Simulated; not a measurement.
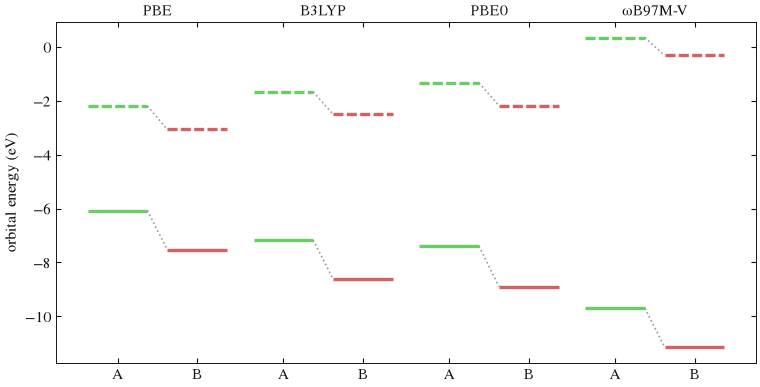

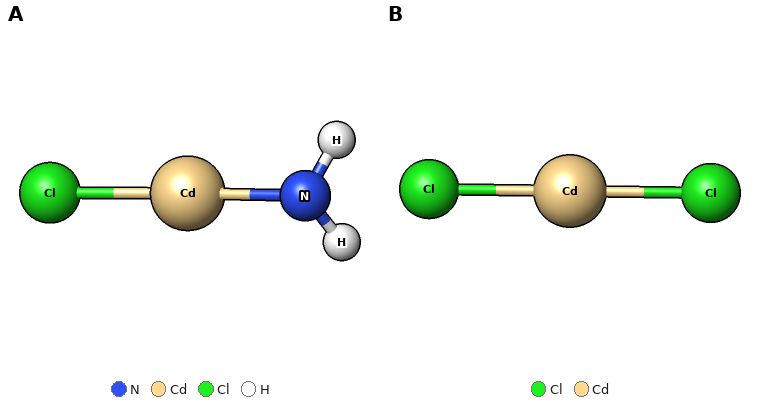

One change: A, CdNH₂Cl (SMILES [NH2][Cd][Cl]), becomes B, CdCl₂ (SMILES [Cl][Cd][Cl]). NH₂ on Cd is replaced by Cl. HOMO (solid) and LUMO (dashed) computed in def2-TZVPP at PBE0-D4/def2-TZVP geometries, both minima by their frequencies, gas phase. Empty levels above zero depend strongly on the basis.

What does the change do to HOMO and LUMO?

PBE: the HOMO falls by 1.44 eV, the LUMO falls by 0.87 eV, and the separation goes from 3.88 to 4.45 eV. B3LYP: the HOMO falls by 1.45 eV, the LUMO falls by 0.84 eV, and the separation goes from 5.51 to 6.11 eV. PBE0: the HOMO falls by 1.50 eV, the LUMO falls by 0.84 eV, and the separation goes from 6.06 to 6.72 eV. ωB97M-V: the HOMO falls by 1.44 eV, the LUMO falls by 0.66 eV, and the separation goes from 10.04 to 10.83 eV.

Do the functionals agree on the effect?

They agree on the direction for both levels; the HOMO shift lies between −1.50 and −1.44 eV and the LUMO shift between −0.87 and −0.66 eV, while the separations themselves differ by up to 6.4 eV between functionals.

Note: core potentials past krypton.
